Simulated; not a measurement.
# Glassy nearly rigid 77ZrO2-23SiO2 (mol %) at 1800 K (90 atoms): from LDA to hybrid functionals, part 4 of 4

Aim: see how levels and forces of glassy nearly rigid 77ZrO2-23SiO2 (mol %) at 1800 K (90 atoms) change from semilocal to hybrid functionals, and at what cost.

Kohn-Sham DFT, PBE, PAW (set soft_2), plane waves.

The cell: 23 Zr, 7 Si and 60 O. The starting topology of bonds comes from the classical model. The Brillouin zone is sampled at Γ only, in a cell whose shortest periodic width is 11 Å.

So far. Step 8 (Functional B3LYP): Forces differ from the reference by 173 meV/Å r.m.s., 9.2 % of their size; the pressure by -1.2 GPa and the gap by +1.8 eV. It took 7.2 min and 21 cycles; the reference's time can't be set against it, since the two runs asked for unlike analyses. Step 9 (Other settings): The program set the tetrahedra aside and kept another filling, so they aren't tested. Forces differ from the reference by 0.27 meV/Å r.m.s., 0.014 % of their size.

### 11. What the reference run shows (continued)

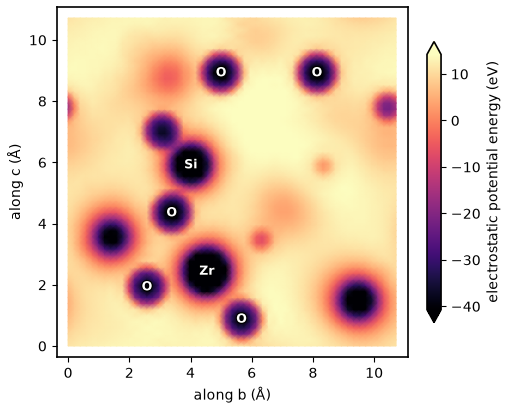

Electrostatic potential energy in the bc plane at fractional x = 0.129, with atoms of Zr and Si and O within 0.2 Å of it. With pseudopotentials it is smooth inside the atoms' cores, unlike the true potential. The map starts off the cell's origin, so that atoms lie inside it.

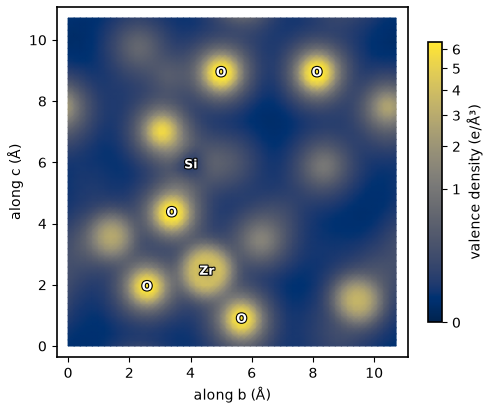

Valence density in the bc plane at fractional x = 0.129, with atoms of Zr and Si and O within 0.2 Å of it. It is the smooth field of the valence electrons, not physical close to the nuclei. The map starts off the cell's origin, so that atoms lie inside it. The colour scale is stretched toward low values.

Mean Löwdin charges: O -0.70, Si +1.67, Zr +1.49 e (they miss 0.61 % of the electrons, so they add up to more than the cell's charge). The largest share in the top eV of filled states is O p (93 % of the projected weight), and in the lowest eV of empty states Zr d (83 % of the projected weight).

### 12. Local order

These statistics describe the geometry on which the runs were made.

Density 4.39 g/cm³, 13.67 Å³ an atom.

g(r), total and by pair (bins of 0.2 Å):

```tsv
r (Å)	total	O-O	O-Zr	O-Si	Zr-Zr	Zr-Si	Si-Si
1.40	0.11	0.00	0.00	1.07	0.00	0.00	0.00
1.60	0.81	0.00	0.00	7.85	0.00	0.00	0.00
1.80	0.38	0.00	0.10	3.32	0.00	0.00	0.00
2.00	1.38	0.00	4.06	0.00	0.00	0.00	0.00
2.20	1.61	0.00	4.72	0.00	0.00	0.00	0.00
2.40	0.73	0.68	1.26	0.00	0.00	0.00	0.00
2.60	0.81	1.61	0.26	0.00	0.00	0.00	0.00
2.80	1.13	2.31	0.27	0.14	0.00	0.00	0.00
3.00	1.10	2.06	0.23	0.26	0.62	0.67	2.33
3.20	0.89	1.38	0.24	0.34	0.91	2.08	1.98
3.40	0.90	0.92	0.37	1.40	1.77	2.59	0.00
3.60	0.96	0.84	0.58	0.99	2.89	2.40	0.00
3.80	0.91	0.64	0.77	1.84	1.79	1.52	0.00
4.00	0.99	0.70	1.08	1.37	2.20	0.58	0.00
4.20	1.14	0.79	1.58	1.46	1.05	0.17	3.39
4.40	1.02	0.72	1.52	1.27	0.38	0.47	1.07
4.60	1.07	0.86	1.48	0.89	0.53	1.30	1.83
4.80	1.00	0.97	1.23	0.56	0.88	0.66	1.79
5.00	1.03	1.06	1.16	0.75	0.52	1.23	0.00
5.20	1.12	1.32	1.05	0.90	0.55	1.02	1.46
```

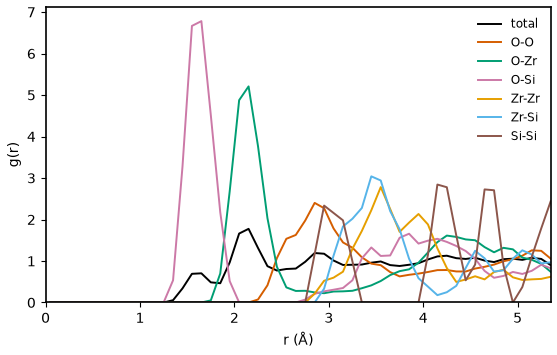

Pair distribution functions, lightly smoothed.

Bonds by pair of elements; cutoffs follow the first minimum of g(r), held within bounds set by covalent radii, and pairs that aren't listed don't count as bonded:

```tsv
pair A-B	cutoff (Å)	bonds	mean length (Å)	spread (Å)	shortest (Å)	B about A	A about B
O-Zr	2.82	141	2.19	0.181	1.89	2.35	6.13
O-Si	2.16	28	1.64	0.107	1.48	0.467	4
```

How many atoms have how many bonded neighbours:

```tsv
element	mean	2	3	4	5	6	7	8
O	2.82	15	41	4	0	0	0	0
Si	4	0	0	7	0	0	0	0
Zr	6.13	0	0	0	2	17	3	1
```

First main peaks of g(r), for some of the pairs, lie near 2.9 Å (O-O), 2.1 Å (O-Zr), 1.6 Å (O-Si), 3.6 Å (Zr-Zr) and 3.5 Å (Zr-Si). By these cutoffs 68 % of O atoms have 3, all Si atoms have 4 and 74 % of Zr atoms have 6 bonded neighbours.

Local excerpt of 11 atoms (numbers count through the whole input) about Zr12, which has 5 bonded neighbours where the commonest count for Zr is 6; x, y, z are measured from there.

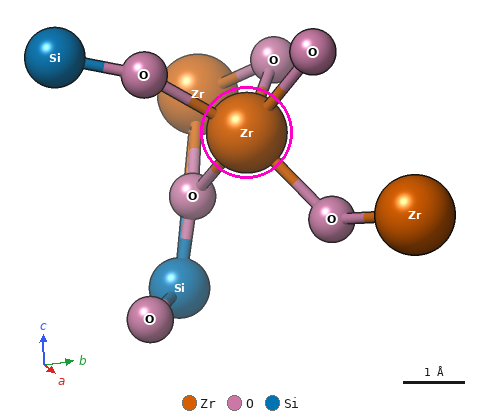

The atoms of the table, within 3.6 Å (arrows a, b, c point along x, y, z); some may hide others; the central atom is ringed.

```tsv
atom	x	y	z	distance (Å)	bonds	Löwdin charge (e)	Fx	Fy	Fz (eV/Å)
Zr12	0.00	0.00	0.00	0.00	5	1.54	-1.27	1.44	2.52
O51	0.84	1.17	-1.39	2.00	3	-0.67	0.37	-0.27	0.23
O70	1.02	0.87	1.56	2.06	2	-0.62	-1.37	0.53	-0.87
O65	-0.07	-1.71	1.16	2.07	2	-0.76	1.39	3.76	-2.27
O68	-1.78	1.02	0.67	2.16	3	-0.68	2.14	-0.66	-0.48
O55	-1.66	-0.47	-1.48	2.27	3	-0.78	-0.66	1.52	5.53
Si25	-1.46	-0.80	-2.96	3.40	4	1.68	3.87	-2.96	-2.62
Zr19	-3.41	0.18	-0.27	3.43	6	1.44	0.41	0.94	1.54
O61	-0.02	-1.74	-3.02	3.48	2	-0.71	-1.25	-1.39	1.77
Si29	-0.38	-3.15	1.53	3.52	4	1.68	-2.63	-2.68	3.45
Zr20	2.83	2.02	-0.88	3.58	6	1.43	-0.64	1.17	1.88
```

The column of bonds counts only the pairs O-Zr within 2.82 Å, O-Si within 2.16 Å; other neighbours, such as metal atoms beside each other in a compound, aren't counted, and periodic images can show an atom twice.

### 13. Outcome

```json
{
 "free energy per atom": "-1498.2148 eV/atom",
 "pressure": "-1.812 GPa",
 "r.m.s. force component": "1.891 eV/Å",
 "gap (highest filled to lowest empty level)": "2.667 eV",
 "wall time of the 8 DFT runs": "26 min"
}
```

In order of size, the gap is 2.60 eV (LDA), 2.64 eV (PBEsol), 2.67 eV (PBE), 3.08 eV (r2SCAN), 4.14 eV (HSE06), 4.46 eV (B3LYP) and 4.91 eV (PBE0). Among the changes of functional, dispersion, potentials or spin set against this reference, functional PBE0 moves the forces most, by 177 meV/Å r.m.s. (9.4 %). The gap changes by +1.47 eV with HSE06.

The highest filled and lowest empty levels differ by 2.67 eV (at Γ alone); a semilocal functional tends to put such gaps too low. In a disordered cell it changes from sample to sample, and tail or defect levels can set it. With the cutoffs above, 68 % of O atoms have 3, all Si atoms have 4 and 74 % of Zr atoms have 6 bonded neighbours.

**Limits.** The force components of 1.9 eV/Å r.m.s. come partly from thermal motion and partly from the difference between the classical potential and DFT. The pressure of -1.8 GPa is that of one thermal frame, in which the classical model's bond lengths enter as well as the volume, without the kinetic term.

Measured cost of this study's runs, whether or not they are used above (SCF and DOS, Zr23Si7O60, 90 atoms, k-mesh 1×1×1), all on 4 threads of Arm Neoverse V2, shared host:

| level | cutoff | runs | wall time |
| --- | --- | --- | --- |
| PBE | 420 eV | 2 | 26 s to 1.9 min each |
| HSE06 | 420 eV | 1 | 7 min |
| r2SCAN | 500 eV | 1 | 56 s |
| LDA | 420 eV | 1 | 25 s |
| PBE0 | 420 eV | 1 | 8 min |
| PBEsol | 420 eV | 1 | 27 s |
| B3LYP | 420 eV | 1 | 7.2 min |

[Logs are printed without paths, hosts, clocks, repeated set-up lines and the standing remarks that a program may print on its own settings, such as how far it seeks lower states.]

[Hosts, paths, dates, database ids (printed as entryN), source tags and the programs' standing remarks are cut or masked in the printed files.]
